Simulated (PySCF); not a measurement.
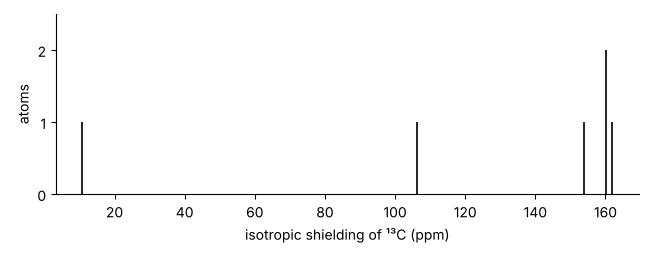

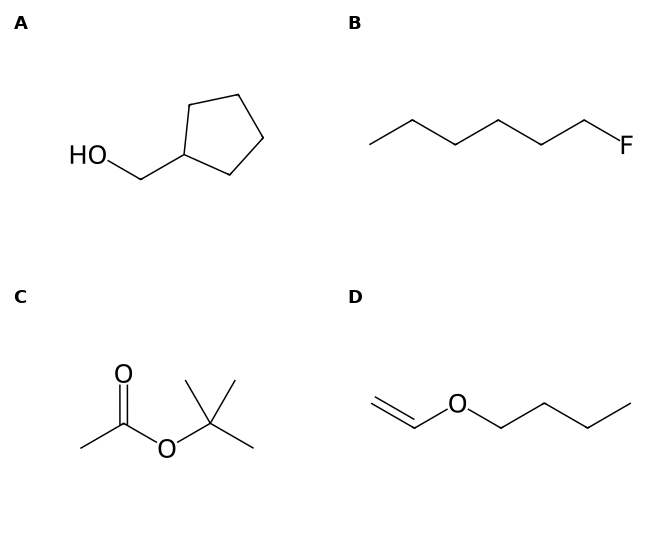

The sticks are computed shieldings of one of the molecules, for one fixed geometry (GFN2-xTB) with near-equal lines merged to their mean. Low shielding means a high chemical shift. Method: GIAO PBE0/pcSseg-1 NMR shielding, non-relativistic, gas phase (PySCF 2.14.0).

> Which molecule gives this pattern?

C, `CC(=O)OC(C)(C)C`. Its 6 C atoms give lines at 10.8, 106.3, 153.9, 160.3 (2 atoms), 161.9 ppm.

Run times: 4 timed runs behind this (PBE0/pcSseg-1 NMR shielding; inputs of 19 to 20 atoms) took 23 to 32 s of wall time each, on one thread (processor not recorded).
